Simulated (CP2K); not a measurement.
# PbS (SMILES [S][Pb]): PBE0/TZV2P-MOLOPT-PBE0-GTH (core potential)

Aim: the energy change on altering one bond length of PbS at PBE0/TZV2P-MOLOPT-PBE0-GTH (core potential), from 2 runs. 

The results are computed with CP2K 2026.2.

3 further runs of the same task are left out: 1 that didn't finish, 2 set aside as unsound or not needed.

### 1 Starting point

PbS has 2 atoms, charge 0, and is taken as a singlet. SMILES: `[S][Pb]`. Geometry: the measured bond length.

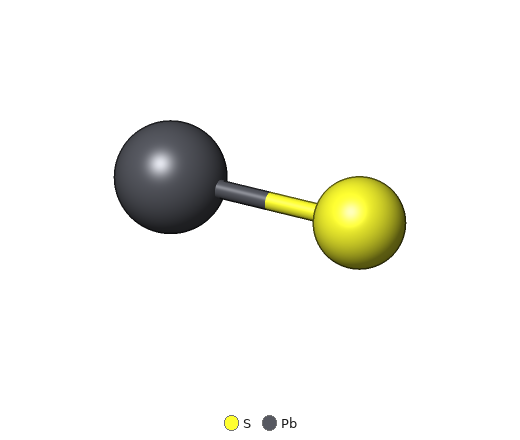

The structure, seen from a chosen angle (sulfur yellow, lead dark grey).

### 2 The energy at PBE0/TZV2P-MOLOPT-PBE0-GTH (core potential)

Input file gas.inp:

```
&GLOBAL
   PROJECT_NAME gas
   RUN_TYPE ENERGY
   PRINT_LEVEL MEDIUM
&END GLOBAL
&FORCE_EVAL
   METHOD QUICKSTEP
   &DFT
      BASIS_SET_FILE_NAME BASIS_MOLOPT_UZH
      BASIS_SET_FILE_NAME BASIS_ADMM_UZH
      POTENTIAL_FILE_NAME POTENTIAL_UZH
      &QS
         METHOD GPW
         EPS_DEFAULT 1.0E-10
      &END QS
      &MGRID
         CUTOFF 400
         REL_CUTOFF 50
         NGRIDS 4
      &END MGRID
      &POISSON
         PERIODIC NONE
         POISSON_SOLVER MULTIPOLE
      &END POISSON
      &SCF
         SCF_GUESS ATOMIC
         EPS_SCF 1.0E-06
         MAX_SCF 40
         &OT
            MINIMIZER DIIS
            PRECONDITIONER FULL_ALL
         &END OT
         &OUTER_SCF
            EPS_SCF 1.0E-06
            MAX_SCF 5
         &END OUTER_SCF
      &END SCF
      &XC
         &XC_FUNCTIONAL
            &PBE
               SCALE_X 0.75
               SCALE_C 1.0
            &END PBE
         &END XC_FUNCTIONAL
         &HF
            FRACTION 0.25
            &SCREENING
               EPS_SCHWARZ 1.0E-09
            &END SCREENING
            &MEMORY
               MAX_MEMORY 1050
            &END MEMORY
         &END HF
      &END XC
      &AUXILIARY_DENSITY_MATRIX_METHOD
         ADMM_TYPE ADMMS
         EXCH_CORRECTION_FUNC PBEX
      &END AUXILIARY_DENSITY_MATRIX_METHOD
      &PRINT
         &MOMENTS
            PERIODIC F
            REFERENCE COM
            MAX_MOMENT 1
         &END MOMENTS
         &MO_CUBES
            NLUMO 1
            NHOMO -1
            WRITE_CUBE F
         &END MO_CUBES
         &HIRSHFELD OFF
         &END HIRSHFELD
      &END PRINT
   &END DFT
   &SUBSYS
      &CELL
         ABC 7 7 9.3
         PERIODIC NONE
      &END CELL
      &COORD
         S      0.000000     0.000000     0.000000
         Pb     0.000000     0.000000     2.286863
      &END COORD
      &TOPOLOGY
         &CENTER_COORDINATES
         &END CENTER_COORDINATES
      &END TOPOLOGY
      &KIND S
         BASIS_SET ORB TZV2P-MOLOPT-PBE0-GTH-q6
         BASIS_SET AUX_FIT admm-tzp-q6
         POTENTIAL GTH-PBE0-q6
      &END KIND
      &KIND Pb
         BASIS_SET ORB TZV2P-MOLOPT-PBE0-GTH-q4
         BASIS_SET AUX_FIT admm-tzp-q4
         POTENTIAL GTH-PBE0-q4
      &END KIND
   &END SUBSYS
&END FORCE_EVAL
```

Started as:

```
OMP_NUM_THREADS=1 cp2k.psmp -i gas.inp -o gas.out
```

Output:

```text
CP2K| version string:                                       CP2K version 2026.2
[...]
 GLOBAL| Method name                                                        CP2K
[...]
 GLOBAL| Run type                                                         ENERGY
[...]
 DFT| Spin restricted Kohn-Sham (RKS) calculation                            RKS
 DFT| Multiplicity                                                             1
[...]
 DFT| Charge                                                                   0
[...]
 FUNCTIONAL| PBE:
 QS| Method:                                                                 GPW
[...]
 QS| Density cutoff [a.u.]:                                                200.0
[...]
 QS| Relative density cutoff [a.u.]:                                        25.0
[...]
                             - Atoms:                                          2
[...]
                             - Spherical basis functions:                     58
[...]
 Number of electrons:                                                         10
[...]
     1 OT DIIS     0.15E+00    1.6     0.16685932       -13.0136516237 -1.30E+01
[...]
    24 OT DIIS     0.15E+00    1.3     0.00000081       -13.7341522788 -1.36E-11
  *** SCF run converged in    24 steps ***
[...]
  Overlap energy of the core charge distribution:               0.00000005590145
  Self energy of the core charge distribution:                -31.17646777358508
  Core Hamiltonian energy:                                      6.69009459836656
  Hartree energy:                                              13.89864345484112
  Exchange-correlation energy:                                 -2.44749842365284
  Hartree-Fock Exchange energy:                                -0.69892419065114
  Total energy:                                               -13.73415227877993
[...]
                     Mulliken Population Analysis
 #  Atom  Element  Kind  Atomic population                           Net charge
       1     S        1          6.532014                             -0.532014
       2     Pb       2          3.467986                              0.532014
 # Total charge                             10.000000                 -0.000000
[...]
  Dipole moment [Debye]
    X= -0.3460636E-05 Y= -0.1281373E-05 Z=  0.4204876E+01  Total=      4.2048761
[...]
 HOMO - LUMO gap [eV] :    4.512824
 ENERGY| Total FORCE_EVAL ( QS ) energy [hartree]            -13.734152278779929
[...]
```

It took 32 s on 1 thread of Arm Neoverse V1, shared host; peak memory 0.55 GiB.

### 3 The distorted shape at the same level

Input file gas.inp:

```
&GLOBAL
    PROJECT gas
    RUN_TYPE ENERGY
    PRINT_LEVEL MEDIUM
&END GLOBAL

&FORCE_EVAL
    METHOD QUICKSTEP
    &DFT
        BASIS_SET_FILE_NAME BASIS_MOLOPT_UZH
        BASIS_SET_FILE_NAME BASIS_ADMM_UZH
        POTENTIAL_FILE_NAME POTENTIAL_UZH
        &QS
            METHOD GPW
            EPS_DEFAULT 1.0E-10
        &END QS
        ! real-space grids
        &MGRID
            CUTOFF 400
            REL_CUTOFF 50
            NGRIDS 4
        &END MGRID
        &POISSON
            PERIODIC NONE
            POISSON_SOLVER MULTIPOLE
        &END POISSON
        &SCF
            SCF_GUESS ATOMIC
            EPS_SCF 1.0E-06
            MAX_SCF 40
            &OT
                MINIMIZER DIIS
                PRECONDITIONER FULL_ALL
            &END OT
            &OUTER_SCF
                EPS_SCF 1.0E-06
                MAX_SCF 10
            &END OUTER_SCF
        &END SCF
        &XC
            &XC_FUNCTIONAL
                &PBE
                    SCALE_X 0.75
                    SCALE_C 1.0
                &END PBE
            &END XC_FUNCTIONAL
            ! exact exchange
            &HF
                FRACTION 0.25
                &SCREENING
                    EPS_SCHWARZ 1.0E-09
                &END SCREENING
                &MEMORY
                    MAX_MEMORY 1050
                &END MEMORY
            &END HF
        &END XC
        &AUXILIARY_DENSITY_MATRIX_METHOD
            ADMM_TYPE ADMMS
            EXCH_CORRECTION_FUNC PBEX
        &END AUXILIARY_DENSITY_MATRIX_METHOD
        ! extra output
        &PRINT
            &MOMENTS
                PERIODIC F
                REFERENCE COM
                MAX_MOMENT 1
            &END MOMENTS
            &MO_CUBES
                NLUMO 3
                NHOMO -1
                WRITE_CUBE F
            &END MO_CUBES
            &HIRSHFELD OFF
            &END HIRSHFELD
        &END PRINT
    &END DFT
    &SUBSYS
        &CELL
            ABC 7 7 9.6
            PERIODIC NONE
        &END CELL
        &COORD
            SCALED T
            S    0.50000000   0.50000000   0.36302604
            Pb   0.50000000   0.50000000   0.63697396
        &END COORD
        &KIND S
            BASIS_SET ORB TZV2P-MOLOPT-PBE0-GTH-q6
            BASIS_SET AUX_FIT admm-tzp-q6
            POTENTIAL GTH-PBE0-q6
        &END KIND
        &KIND Pb
            BASIS_SET ORB TZV2P-MOLOPT-PBE0-GTH-q4
            BASIS_SET AUX_FIT admm-tzp-q4
            POTENTIAL GTH-PBE0-q4
        &END KIND
    &END SUBSYS
&END FORCE_EVAL
```

Started as:

```
OMP_NUM_THREADS=1 cp2k.psmp -i gas.inp > gas.out 2>&1
```

Output:

```text
CP2K| version string:                                       CP2K version 2026.2
[...]
 GLOBAL| Method name                                                        CP2K
[...]
 GLOBAL| Run type                                                         ENERGY
[...]
 DFT| Spin restricted Kohn-Sham (RKS) calculation                            RKS
 DFT| Multiplicity                                                             1
[...]
 DFT| Charge                                                                   0
[...]
 FUNCTIONAL| PBE:
 QS| Method:                                                                 GPW
[...]
 QS| Density cutoff [a.u.]:                                                200.0
[...]
 QS| Relative density cutoff [a.u.]:                                        25.0
[...]
                             - Atoms:                                          2
[...]
                             - Spherical basis functions:                     58
[...]
 Number of electrons:                                                         10
[...]
     1 OT DIIS     0.15E+00    1.6     0.17799762       -12.9225520833 -1.29E+01
[...]
    35 OT DIIS     0.15E+00    1.3     0.00000077       -13.7045656354 -4.08E-11
  *** SCF run converged in    35 steps ***
[...]
  Overlap energy of the core charge distribution:               0.00000000021372
  Self energy of the core charge distribution:                -31.17646777358508
  Core Hamiltonian energy:                                      6.51884394462963
  Hartree energy:                                              14.02701593333009
  Exchange-correlation energy:                                 -2.39626856777389
  Hartree-Fock Exchange energy:                                -0.67768917225114
  Total energy:                                               -13.70456563543667
[...]
                     Mulliken Population Analysis
 #  Atom  Element  Kind  Atomic population                           Net charge
       1     S        1          6.511477                             -0.511477
       2     Pb       2          3.488523                              0.511477
 # Total charge                             10.000000                 -0.000000
[...]
  Dipole moment [Debye]
    X=  0.1673789E-06 Y=  0.2559720E-05 Z=  0.5753486E+01  Total=      5.7534864
[...]
 HOMO - LUMO gap [eV] :    3.255442
 ENERGY| Total FORCE_EVAL ( QS ) energy [hartree]            -13.704565635436667
[...]
```

Wall time 47 s (1 thread of Arm Neoverse V1, shared host); peak memory 0.55 GiB.

### 4 What came out

Level: PBE0/TZV2P-MOLOPT-PBE0-GTH (core potential).

```
                                                          quantity         value
                                         first shape: total energy  -13.73415 Eh
                                        first shape: dipole moment        4.20 D
                                          first shape: HOMO energy      -6.71 eV
                                          first shape: LUMO energy      -2.20 eV
                                        first shape: HOMO–LUMO gap       4.51 eV
                                     distorted shape: total energy  -13.70457 Eh
                                    distorted shape: dipole moment        5.75 D
                                      distorted shape: HOMO energy      -6.04 eV
                                      distorted shape: LUMO energy      -2.78 eV
                                    distorted shape: HOMO–LUMO gap       3.26 eV
energy change with the S1–Pb2 bond stretched from 2.287 to 2.630 Å      0.805 eV
```

**Reading.** With the S1–Pb2 bond stretched from 2.287 to 2.630 Å the energy rises by 0.81 eV (77.7 kJ/mol). The first shape isn't relaxed at this level, so the change isn't measured from a minimum.
